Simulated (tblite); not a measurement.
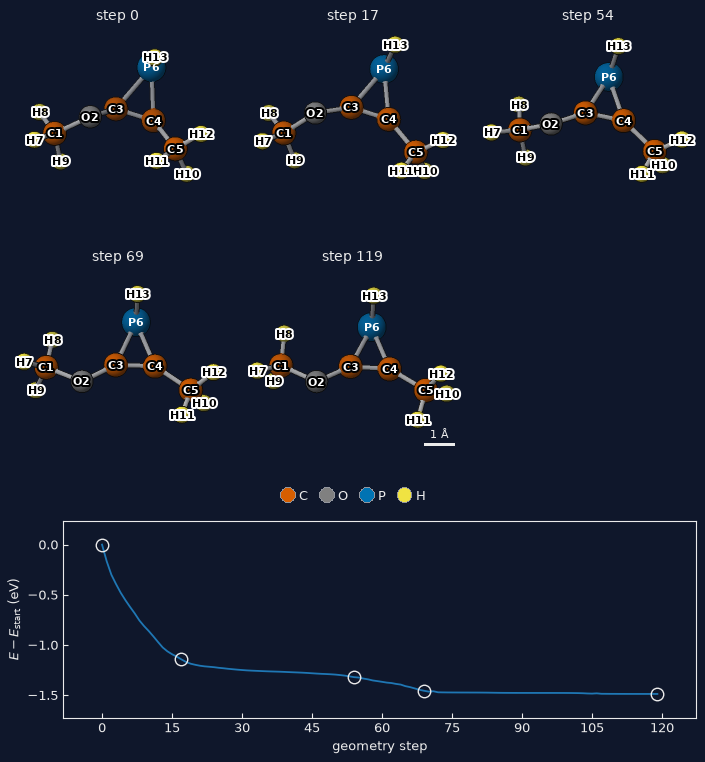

Frames of a relaxation of C$_{4}$H$_{7}$OP, marked on the history of the run. A ball-and-stick model, seen face on.

Computed with tblite, GFN2-xTB geometry optimisation, gas phase. 

### What happens along the run?

After 119 geometry steps the energy has fallen by 1.488 eV. The largest move after the best rigid fit is that of H9, 1.11 Å. Largest moves by element: H 1.11 Å, P 0.86 Å, O 0.85 Å, C 0.79 Å. Among the contacts that change: C4–P6 1.784 → 1.852 Å, O2–C3 1.374 → 1.323 Å, C1–H7 1.102 → 1.089 Å, P6–H13 1.413 → 1.425 Å. Bond angles that change, for instance: O2–C3–C4 123.0° → 146.6°, C3–C4–C5 131.4° → 148.0°, O2–C3–P6 128.4° → 143.7°. Groups turn about C1–O2 by about 25°. Cost: 0.58 s on 1 thread of Intel(R) Xeon(R) Platinum 8375C CPU @ 2.90GHz (shared host). From step 0 to 17: H13 moves most (0.60 Å), energy −1.143 eV. From step 17 to 54: H8 moves most (0.58 Å), energy −0.177 eV. From step 54 to 69: H9 moves most (0.73 Å), energy −0.135 eV. From step 69 to 119: H8 moves most (0.46 Å), energy −0.032 eV.
